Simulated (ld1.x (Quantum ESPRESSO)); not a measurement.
**A PAW potential for Nb, from input to tests**

Task: generate the file, and judge it by its errors in other configurations, its logarithmic derivatives, its ghosts and its cutoff.

Program: ld1.x (Quantum ESPRESSO) 7.5. Reference atom: PBE, scalar-relativistic, spherical and spin-unpolarised. All values are calculated.

## (1) Starting point

Typed settings, in words:

```json
{
 "element": "niobium (Nb, Z = 41)",
 "type": "PAW",
 "frozen core": "[Ar] 3d10",
 "valence charge": "13",
 "reference configuration": "4s2 4p6 4d4 5s0.75 5p0.25",
 "partial waves": "4s (bound): rcut 1.70, rcutus 2.10 bohr; 5s (bound): rcut 1.70, rcutus 2.10 bohr; 4p (bound): rcut 1.75, rcutus 1.90 bohr; 5p (bound): rcut 1.75, rcutus 1.90 bohr; 4d (bound): rcut 1.95, rcutus 2.65 bohr; 4d channel at 1.9 Ry: rcut 1.95, rcutus 2.65 bohr",
 "local potential": "all-electron potential smoothed inside 1.85 bohr (lloc = -1)",
 "core correction": "Bessel-smoothed model core inside 1.70 bohr",
 "augmentation charge": "PSQ, inside the norm-conserving radii"
}
```

An earlier all-electron run gives the scale for the radii.

All-electron outer shells of the reference configuration (PBE, scalar-relativistic, ld1.x):

| shell | level (eV) | outermost node (bohr) | outermost maximum (bohr) |
| --- | --- | --- | --- |
| 3p | -347.16 | 0.17 | 0.39 |
| 3d | -196.61 | – | 0.33 |
| 4s | -58.72 | 0.53 | 1.04 |
| 4p | -34.85 | 0.54 | 1.12 |
| 5s | -4.20 | 1.41 | 3.08 |
| 4d | -3.34 | 0.55 | 1.49 |
| 5p | -1.29 | 1.62 | 4.21 |

## (2) Generating the potential

File Nb.in:

```
 &input
   title='Nb', zed=41., rel=1, dft='PBE', iswitch=3,
   config='[Kr] 4d4 5s0.75 5p0.25',
   nld=3, rlderiv=2.90, eminld=-6.0, emaxld=5.0, deld=0.02
 /
 &inputp
   pseudotype=3, lpaw=.true., tm=.true., lloc=-1, rcloc=1.85,
   nlcc=.true., new_core_ps=.true., rcore=1.70,
   which_augfun='PSQ', rmatch_augfun_nc=.true.,
   file_pseudopw='Nb.UPF', file_wfcaegen='ae.wfc', file_wfcncgen='nc.wfc', file_beta='beta', file_chi='chi', file_wfcusgen='us.wfc'
 /
6
4S  1  0   2.00   0.00  1.70  2.10  0.0
5S  2  0   0.75   0.00  1.70  2.10  0.0
4P  2  1   6.00   0.00  1.75  1.90  0.0
5P  3  1   0.25   0.00  1.75  1.90  0.0
4D  3  2   4.00   0.00  1.95  2.65  0.0
4D  3  2   0.00   1.90  1.95  2.65  0.0
 &test
   configts(1)='4s2 4p6 4d4 5s0.75 5p0.25'
 /
```

Command:

```console
$ ld1.x < Nb.in > Nb.out
```

What the program wrote to Nb.out (without the banner and most projector matrices):

```text
     Program LD1 v.7.5
     --------------------------- All-electron run ----------------------------

     Nb
     scalar relativistic calculation

     atomic number is 41.00
     dft =PBE   lsd =0 sic =0 latt =0  beta=0.20 tr2=1.0E-14
     Exchange-correlation= PBE
                           (   1   4   3   4   0   0   0)
     mesh =1227 r(mesh) = 100.62774 a.u. xmin = -7.00 dx = 0.01250
     1 Ry =  13.60569312 eV, c = 137.03599908

     n l     nl                  e(Ry)          e(Ha)          e(eV)
     1 0     1S 1( 2.00)     -1382.4296      -691.2148    -18808.9136
     2 0     2S 1( 2.00)      -193.3865       -96.6933     -2631.1580
     2 1     2P 1( 6.00)      -172.6769       -86.3384     -2349.3885
     3 0     3S 1( 2.00)       -32.2857       -16.1429      -439.2695
     3 1     3P 1( 6.00)       -25.5157       -12.7578      -347.1582
     4 0     4S 1( 2.00)        -4.3157        -2.1579       -58.7186
     4 1     4P 1( 6.00)        -2.5614        -1.2807       -34.8496
     3 2     3D 1(10.00)       -14.4503        -7.2252      -196.6066
     4 2     4D 1( 4.00)        -0.2455        -0.1228        -3.3403
     5 0     5S 1( 0.75)        -0.3087        -0.1543        -4.2000
     5 1     5P 1( 0.25)        -0.0949        -0.0475        -1.2916

     final scf error:  9.2E-15 reached in  32 iterations

     Etot =   -7639.176103 Ry,   -3819.588051 Ha, -103936.285769 eV

     Ekin =    7865.551603 Ry,    3932.775801 Ha,  107016.281351 eV
     Encl =  -18403.410824 Ry,   -9201.705412 Ha, -250391.160086 eV
     Eh   =    3135.999462 Ry,    1567.999731 Ha,   42667.446319 eV
     Exc  =    -237.316344 Ry,    -118.658172 Ha,   -3228.853353 eV

     normalization and overlap integrals

     s(1S/1S) =  1.000000  <r> =   0.0361  <r2> =    0.0018  r(max) =   0.0235
     s(2S/2S) =  1.000000  <r> =   0.1580  <r2> =    0.0294  r(max) =   0.1335
     s(2P/2P) =  1.000000  <r> =   0.1377  <r2> =    0.0232  r(max) =   0.1066
     s(3S/3S) =  1.000000  <r> =   0.4432  <r2> =    0.2251  r(max) =   0.3961
     s(3P/3P) =  1.000000  <r> =   0.4458  <r2> =    0.2314  r(max) =   0.3912
     s(4S/4S) =  1.000000  <r> =   1.1593  <r2> =    1.5249  r(max) =   1.0371
     s(4P/4P) =  1.000000  <r> =   1.3033  <r2> =    1.9518  r(max) =   1.1179
     s(3D/3D) =  1.000000  <r> =   0.4330  <r2> =    0.2261  r(max) =   0.3325
     s(4D/4D) =  1.000000  <r> =   2.1966  <r2> =    6.1492  r(max) =   1.4902
     s(5S/5S) =  1.000000  <r> =   3.7084  <r2> =   15.8276  r(max) =   3.0769
     s(5P/5P) =  1.000000  <r> =   5.4541  <r2> =   35.1487  r(max) =   4.2056

     ------------------------ End of All-electron run ------------------------

     --------------------- Generating PAW atomic setup --------------------

      Generating local potential from pseudized AE potential:
      Matching radius rcloc =   1.8500

      Local pseudo, rcloc= 1.843 Estimated cut-off energy=     7.38 Ry

      Computing core charge for nlcc:

       r > 1.71 : true rho core
      Core charge pseudized with two Bessel functions
      Integrated core pseudo-charge :   0.15
      Wfc-us  4S rcutus= 2.088  Estimated cut-off energy=    12.92 Ry
      Wfc-us  5S rcutus= 2.088  Estimated cut-off energy=    26.41 Ry
      Wfc-us  4P rcutus= 1.890  Estimated cut-off energy=    23.43 Ry
      Wfc-us  5P rcutus= 1.890  Estimated cut-off energy=    41.73 Ry
      Wfc-us  4D rcutus= 2.682  Estimated cut-off energy=    16.11 Ry
      Wfc-us  4D rcutus= 2.682  Estimated cut-off energy=    14.17 Ry

     Required augmentation: PSQ   radius:    2.650000

     Q pseudized with Bessel functions
     Expected ecutrho=     145.6126 due to l1=  1   l2=  2

     Estimated PAW energy = -333.469080 Ryd

     The PAW screened D coefficients
     3.23626     3.14078     0.00000     0.00000     0.00000     0.00000
     3.14078     1.77558     0.00000     0.00000     0.00000     0.00000
     0.00000     0.00000     0.15146     0.23420     0.00000     0.00000
     0.00000     0.00000     0.23420     0.04336     0.00000     0.00000
     0.00000     0.00000     0.00000     0.00000    -0.23199     0.00380
     0.00000     0.00000     0.00000     0.00000     0.00380     0.33370

     The PAW descreened D coefficients (US)
     0.93036    -0.23817     0.00000     0.00000     0.00000     0.00000
    -0.23817    -1.08628     0.00000     0.00000     0.00000     0.00000
     0.00000     0.00000     0.53356    -0.49603     0.00000     0.00000
     0.00000     0.00000    -0.49603    -0.24165     0.00000     0.00000
     0.00000     0.00000     0.00000     0.00000     1.34507     1.56325
     0.00000     0.00000     0.00000     0.00000     1.56325     2.54758

     ------------------- End of pseudopotential generation -------------------

     [... the all-electron block is printed once more ...]


     Computing logarithmic derivative in   2.90867
     Computing logarithmic derivative in   2.90867
     Computing the partial wave expansion
     R is outside the sphere for l=    0 j= 0.00
     R is outside the sphere for l=    0 j= 0.00
     R is outside the sphere for l=    1 j= 0.00
     R is outside the sphere for l=    1 j= 0.00
     R is outside the sphere for l=    2 j= 0.00
     R is outside the sphere for l=    2 j= 0.00

     ---------------------- Testing the pseudopotential ----------------------

     Nb
     scalar relativistic calculation

     atomic number is 41.00   valence charge is 13.00
     dft = SLA  PW   PBX  PBC   lsd =0 sic =0 latt =0  beta=0.20 tr2=1.0E-14
     mesh =1227 r(mesh) = 100.62774 xmin = -7.00 dx = 0.01250

     n l     nl             e AE (Ry)        e PS (Ry)    De AE-PS (Ry)
     1 0     4S   1( 2.00)       -4.31574       -4.31573       -0.00001
     2 1     4P   1( 6.00)       -2.56140       -2.56139       -0.00001
     3 2     4D   1( 4.00)       -0.24551       -0.24550       -0.00000
     2 0     5S   1( 0.75)       -0.30869       -0.30869        0.00000
     3 1     5P   1( 0.25)       -0.09493       -0.09493       -0.00000

     eps = 5.3E-15  iter = 16

     Etot =   -7639.176103 Ry,   -3819.588051 Ha, -103936.285769 eV
     Etotps =  -333.469080 Ry,    -166.734540 Ha,   -4537.077971 eV

     Ekin =     162.554141 Ry,      81.277070 Ha,    2211.661752 eV
     Encl =    -351.188817 Ry,    -175.594408 Ha,   -4778.167272 eV
     Ehrt =      92.481956 Ry,      46.240978 Ha,    1258.281118 eV
     Ecxc =    -237.316360 Ry,    -118.658180 Ha,   -3228.853570 eV
     (Ecc =      -0.077520 Ry,      -0.038760 Ha,      -1.054716 eV)

     ---------------------- End of pseudopotential test ----------------------
```

It took 2.9 s on 1 thread of Neoverse-V1, shared host. (Generation and the later configuration tests together.)

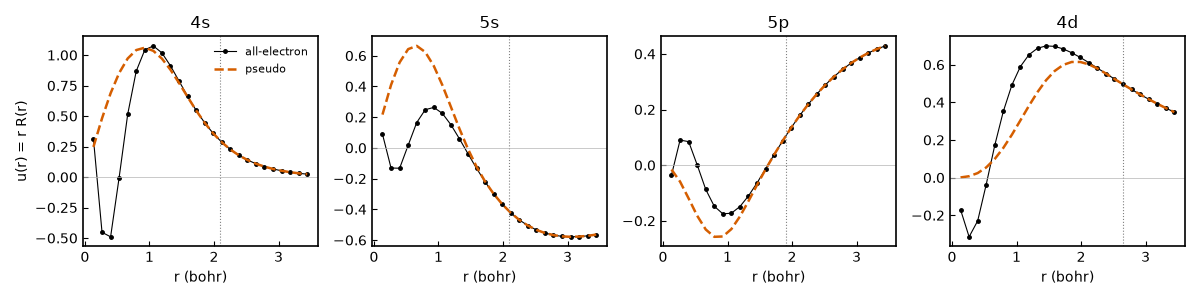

Bound waves of the atom and their pseudo partners (4s, 5s, 5p, 4d), with the matching radii dotted. The curves join 26 sampled radii, too few to resolve the innermost nodes.

## (3) Configuration tests

File Nb.test.in:

```
 &input
   title='Nb', zed=41., rel=1, dft='PBE', iswitch=2,
   config='[Kr] 4d4 5s0.75 5p0.25'
 /
 &test
   file_pseudo='Nb.UPF', nconf=8,
   configts(1)='4s2 4p6 4d4 5s0.75 5p0.25',
   configts(2)='4s2 4p6 4d4 5s1 5p0',
   configts(3)='4s2 4p6 4d4 5s0 5p0',
   configts(4)='4s2 4p6 4d3 5s0 5p0',
   configts(5)='4s2 4p6 4d3 5s2 5p0',
   configts(6)='4s1 4p6 4d4 5s1 5p0',
   configts(7)='4s2 4p6 4d3 5s1 5p0',
   configts(8)='4s2 4p6 4d5 5s0 5p0'
 /
```

Command:

```console
$ ld1.x < Nb.test.in > Nb.test.out
```

Nb.test.out, the pseudopotential blocks:

```text
     ---------------------- Testing the pseudopotential ----------------------

     Nb
     scalar relativistic calculation

     atomic number is 41.00   valence charge is 13.00
     dft =SLA  PW   PBX  PBC   lsd =0 sic =0 latt =0  beta=0.20 tr2=1.0E-14
     mesh =1227 r(mesh) = 100.62774 xmin = -7.00 dx = 0.01250

     n l     nl             e AE (Ry)        e PS (Ry)    De AE-PS (Ry)
     1 0     4S   1( 2.00)       -4.31574       -4.31573       -0.00001
     2 1     4P   1( 6.00)       -2.56140       -2.56139       -0.00001
     3 2     4D   1( 4.00)       -0.24551       -0.24550       -0.00000
     2 0     5S   1( 0.75)       -0.30869       -0.30869        0.00000
     3 1     5P   1( 0.25)       -0.09493       -0.09493       -0.00000

     eps = 6.2E-15  iter = 16

     Etot =   -7639.176103 Ry,   -3819.588051 Ha, -103936.285769 eV
     Etotps =  -333.469080 Ry,    -166.734540 Ha,   -4537.077970 eV

     Ekin =     162.554141 Ry,      81.277070 Ha,    2211.661753 eV
     Encl =    -351.188817 Ry,    -175.594408 Ha,   -4778.167272 eV
     Ehrt =      92.481956 Ry,      46.240978 Ha,    1258.281118 eV
     Ecxc =    -237.316360 Ry,    -118.658180 Ha,   -3228.853570 eV
     (Ecc =      -0.077520 Ry,      -0.038760 Ha,      -1.054716 eV)

     ---------------------- End of pseudopotential test ----------------------

     ---------------------- Testing the pseudopotential ----------------------

     Nb
     scalar relativistic calculation

     atomic number is 41.00   valence charge is 13.00
     dft =SLA  PW   PBX  PBC   lsd =0 sic =0 latt =0  beta=0.20 tr2=1.0E-14
     mesh =1227 r(mesh) = 100.62774 xmin = -7.00 dx = 0.01250

     n l     nl             e AE (Ry)        e PS (Ry)    De AE-PS (Ry)
     1 0     4S   1( 2.00)       -4.29183       -4.29202        0.00018
     2 1     4P   1( 6.00)       -2.53723       -2.53737        0.00014
     3 2     4D   1( 4.00)       -0.22345       -0.22346        0.00002
     2 0     5S   1( 1.00)       -0.29265       -0.29266        0.00000
     3 1     5P   1( 0.00)       -0.08164       -0.08160       -0.00004

     eps = 4.8E-15  iter = 36

     Etot =   -7639.229153 Ry,   -3819.614576 Ha, -103937.007546 eV
     Etotps =  -333.522144 Ry,    -166.761072 Ha,   -4537.799936 eV
     dEtot_ae =      -0.053050 Ry
     dEtot_ps =      -0.053064 Ry,   Delta E=       0.000014 Ry

     Ekin =     162.585701 Ry,      81.292851 Ha,    2212.091161 eV
     Encl =    -351.556519 Ry,    -175.778259 Ha,   -4783.170112 eV
     Ehrt =      92.783696 Ry,      46.391848 Ha,    1262.386500 eV
     Ecxc =    -237.335023 Ry,    -118.667511 Ha,   -3229.107485 eV
     (Ecc =      -0.077520 Ry,      -0.038760 Ha,      -1.054716 eV)

     ---------------------- End of pseudopotential test ----------------------

     ---------------------- Testing the pseudopotential ----------------------

     Nb
     scalar relativistic calculation

     atomic number is 41.00   valence charge is 13.00
     dft =SLA  PW   PBX  PBC   lsd =0 sic =0 latt =0  beta=0.20 tr2=1.0E-14
     mesh =1227 r(mesh) = 100.62774 xmin = -7.00 dx = 0.01250

     n l     nl             e AE (Ry)        e PS (Ry)    De AE-PS (Ry)
     1 0     4S   1( 2.00)       -4.76327       -4.76306       -0.00021
     2 1     4P   1( 6.00)       -3.01133       -3.01113       -0.00020
     3 2     4D   1( 4.00)       -0.68415       -0.68406       -0.00010
     2 0     5S   1( 0.00)       -0.69244       -0.69241       -0.00003
     3 1     5P   1( 0.00)       -0.42277       -0.42276       -0.00001

     eps = 4.5E-15  iter = 31

     Etot =   -7638.741336 Ry,   -3819.370668 Ha, -103930.370459 eV
     Etotps =  -333.034230 Ry,    -166.517115 Ha,   -4531.161534 eV
     dEtot_ae =       0.434767 Ry
     dEtot_ps =       0.434850 Ry,   Delta E=      -0.000083 Ry

     Ekin =     162.089872 Ry,      81.044936 Ha,    2205.345062 eV
     Encl =    -344.924729 Ry,    -172.462365 Ha,   -4692.940015 eV
     Ehrt =      86.889925 Ry,      43.444962 Ha,    1182.197654 eV
     Ecxc =    -237.089298 Ry,    -118.544649 Ha,   -3225.764236 eV
     (Ecc =      -0.077520 Ry,      -0.038760 Ha,      -1.054716 eV)

     ---------------------- End of pseudopotential test ----------------------

     ---------------------- Testing the pseudopotential ----------------------

     Nb
     scalar relativistic calculation

     atomic number is 41.00   valence charge is 13.00
     dft =SLA  PW   PBX  PBC   lsd =0 sic =0 latt =0  beta=0.20 tr2=1.0E-14
     mesh =1227 r(mesh) = 100.62774 xmin = -7.00 dx = 0.01250

     n l     nl             e AE (Ry)        e PS (Ry)    De AE-PS (Ry)
     1 0     4S   1( 2.00)       -5.57804       -5.57748       -0.00057
     2 1     4P   1( 6.00)       -3.81260       -3.81207       -0.00053
     3 2     4D   1( 3.00)       -1.40379       -1.40350       -0.00029
     2 0     5S   1( 0.00)       -1.24362       -1.24344       -0.00018
     3 1     5P   1( 0.00)       -0.89815       -0.89812       -0.00003

     eps = 7.5E-15  iter = 51

     Etot =   -7637.709395 Ry,   -3818.854697 Ha, -103916.330190 eV
     Etotps =  -332.002559 Ry,    -166.001279 Ha,   -4517.124931 eV
     dEtot_ae =       1.466708 Ry
     dEtot_ps =       1.466521 Ry,   Delta E=       0.000187 Ry

     Ekin =     161.116727 Ry,      80.558363 Ha,    2192.104739 eV
     Encl =    -334.432982 Ry,    -167.216491 Ha,   -4550.192524 eV
     Ehrt =      77.745830 Ry,      38.872915 Ha,    1057.785902 eV
     Ecxc =    -236.432133 Ry,    -118.216067 Ha,   -3216.823048 eV
     (Ecc =      -0.077520 Ry,      -0.038760 Ha,      -1.054716 eV)

     ---------------------- End of pseudopotential test ----------------------

     ---------------------- Testing the pseudopotential ----------------------

     Nb
     scalar relativistic calculation

     atomic number is 41.00   valence charge is 13.00
     dft =SLA  PW   PBX  PBC   lsd =0 sic =0 latt =0  beta=0.20 tr2=1.0E-14
     mesh =1227 r(mesh) = 100.62774 xmin = -7.00 dx = 0.01250

     n l     nl             e AE (Ry)        e PS (Ry)    De AE-PS (Ry)
     1 0     4S   1( 2.00)       -4.47089       -4.47048       -0.00041
     2 1     4P   1( 6.00)       -2.70592       -2.70565       -0.00027
     3 2     4D   1( 3.00)       -0.34067       -0.34055       -0.00012
     2 0     5S   1( 2.00)       -0.34423       -0.34419       -0.00004
     3 1     5P   1( 0.00)       -0.10730       -0.10735        0.00005

     eps = 9.1E-15  iter =112

     Etot =   -7639.267089 Ry,   -3819.633544 Ha, -103937.523696 eV
     Etotps =  -333.560246 Ry,    -166.780123 Ha,   -4538.318344 eV
     dEtot_ae =      -0.090986 Ry
     dEtot_ps =      -0.091166 Ry,   Delta E=       0.000180 Ry

     Ekin =     162.867565 Ry,      81.433783 Ha,    2215.926114 eV
     Encl =    -350.168180 Ry,    -175.084090 Ha,   -4764.280800 eV
     Ehrt =      90.852518 Ry,      45.426259 Ha,    1236.111478 eV
     Ecxc =    -237.112149 Ry,    -118.556075 Ha,   -3226.075137 eV
     (Ecc =      -0.077520 Ry,      -0.038760 Ha,      -1.054716 eV)

     ---------------------- End of pseudopotential test ----------------------
```

3 tests gave no usable energy difference (4s1 4p6 4d4 5s1 5p0; 4s2 4p6 4d3 5s1 5p0; 4s2 4p6 4d5 5s0 5p0); the test run stopped with "negative rho".

Energies count from the reference configuration 4s2 4p6 4d4 5s0.75 5p0.25; the error is all-electron less pseudo.

| valence configuration | charge | ΔE all-electron (eV) | error AE − PS (meV) |
| --- | --- | --- | --- |
| 4s2 4p6 4d4 5s1 5p0 | 0 | -0.722 | +0.2 |
| 4s2 4p6 4d4 5s0 5p0 | +1 | 5.915 | -1.1 |
| 4s2 4p6 4d3 5s0 5p0 | +2 | 19.956 | +2.5 |
| 4s2 4p6 4d3 5s2 5p0 | 0 | -1.238 | +2.4 |

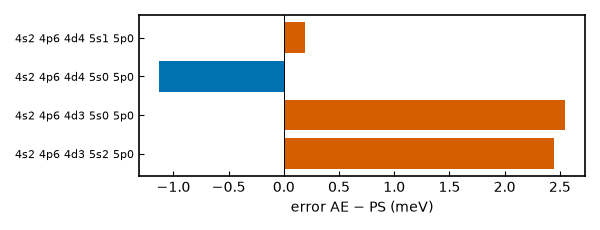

Error of the potential in each test configuration.

## (4) Logarithmic derivatives

Taken from the files of the generation run. The phase is arctan(r·u′/u) with u = r·R, unwrapped, with energies in Ry. A pole is an energy at which the radial function vanishes at the test radius. The pseudo phase is shifted by a multiple of π to meet the all-electron one at the reference energy. Levels narrower than the energy grid can be missing from the poles. Left out: p, where the overlap operator is not positive , so their phases aren't trusted. The last column is the largest difference on the grid between −1 and +1 Ry.

| channel | radius (bohr) | reference (Ry) | poles AE | poles PS | window around the reference with phases within 0.05 rad (Ry) | largest difference near zero (rad) |
| --- | --- | --- | --- | --- | --- | --- |
| s | 2.91 | -0.31 | -4.30, 1.88 | -4.30, 1.89 | below 4.6 | 0.001 |
| d | 2.91 | -0.25 | 0.17, 4.93 | 0.16, 4.55 | the whole range | 0.003 |

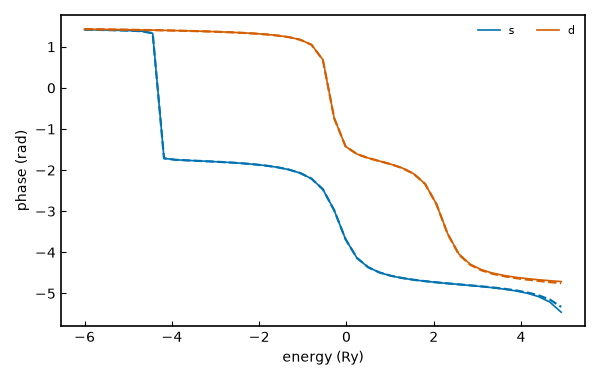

Phases by channel: all-electron solid, pseudo dashed.

## (5) Plane-wave convergence, by spherical Bessel functions

A separate test, outside the generator: the pseudo-atom's Hamiltonian at the reference potential is diagonalised in spherical Bessel functions j_l(qr) that vanish at 20 bohr, with q² up to the cutoff.

No cutoffs are read. The overlap operator is not positive in p (lowest eigenvalue -0.355), so the test is not defined there. The ghost test is not conclusive.

## (6) Outcome

| quantity | value |
| --- | --- |
| cutoffs | not determined |
| bound ghosts | not determined |
| largest test error (AE − PS) | +2.5 meV, for 4s2 4p6 4d3 5s0 5p0 (3 tests unsolved) |
| largest phase difference near zero energy, channels read | 0.003 rad |
| lowest eigenvalue of the overlap (Bessel basis) | -0.355 (p) |
| density cutoff estimated by the generator | 146 Ry |

The overlap operator is not positive definite in p, so a plane-wave run would break down once the basis is large enough. The worst unpolarised test, 4s2 4p6 4d3 5s0 5p0, is off by 2.5 meV on 20.0 eV; by total energies transferability rates as very good where solved. The test run broke off, so later configurations gave nothing; the verdict rests on few tests. No cutoffs are read. Ghosts could not be judged. Near zero energy the phases of the channels with partial waves that could be evaluated agree within 0.003 rad.
